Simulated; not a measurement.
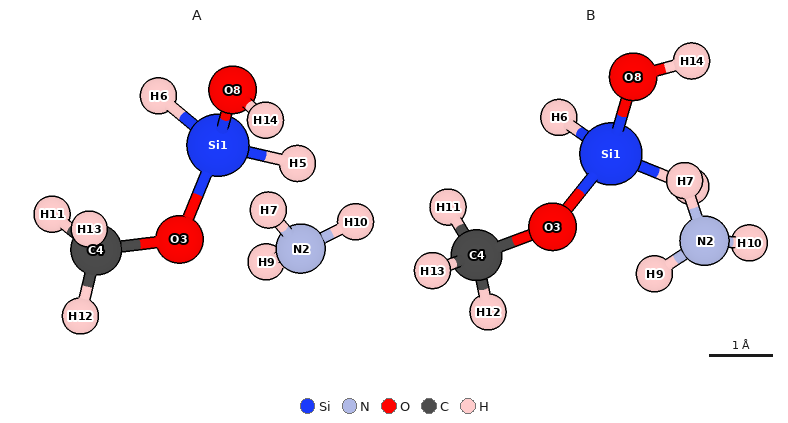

Two geometries of CH9NO2Si, drawn at one scale. One is the start of a relaxation, the other its converged end. A ball-and-stick model, seen from a free direction.

All numbers below come from an electronic-structure code, RKS PBE0-D4/6-31G*. Set-up: no spin polarisation; force threshold 0.03 eV/Å; at most 50 steps.

### Which geometry has the lower energy?

Structure A is the relaxed one. The run was meant to prepare an end point of a later path (reaction) calculation, from a guessed geometry; whether the relaxed structure still is that end point isn't judged here. H14 moves most after the best rigid fit: 1.14 Å. By element the largest moves are H 1.14 Å, O 0.99 Å, Si 0.55 Å, C 0.27 Å, N 0.23 Å. Some distances before and after: Si1–O8 1.722 → 1.654 Å, C4–H12 1.105 → 1.093 Å, O3–C4 1.425 → 1.416 Å, Si1–H5 1.493 → 1.485 Å. Bond angles that change, for instance: O3–Si1–H5 113.6° → 103.4°, O3–Si1–H6 105.9° → 110.7°, H7–N2–H9 105.9° → 110.1°. Among other motions, groups turn about Si1–O8 by about 75°, O3–C4 by about 75°, Si1–O3 by about 60°. Over 20 accepted moves (25 points after the start) the energy falls by 6.03 kcal/mol. The largest force component goes from 1.2 to 0.013 eV/Å. The line search rejected the trial steps at points 2, 6, 12, 21, 24 of the run, counted from 0. The run took 2.2 min on 2 threads of Arm Neoverse N1, on a shared host, peak memory 0.21 GiB.

Limits of the set-up: the start holds two separate molecules, 2.2 Å apart at their closest, whose relative position is a soft coordinate.
